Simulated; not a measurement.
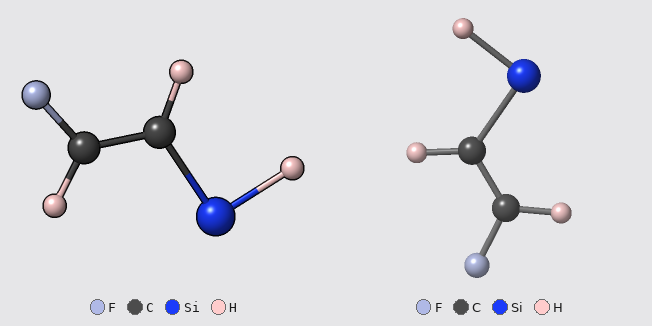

Simulated data, not a measurement (program: the program).

The same structure drawn twice, from different directions.

What does the picture show?

It has 7 atoms: 2 carbon, 3 hydrogen, 1 fluorine and 1 silicon (C₂H₃FSi). The point group is Cs. All atoms lie on one plane. Coordination: 2 C trigonal planar; 1 Si bent.

Time and hardware: a run of the calculation behind this (7 atoms in its input) took 7 s of wall time on 2 threads of Arm Neoverse V2. The host was shared, so the time is rough. The program was a development build.
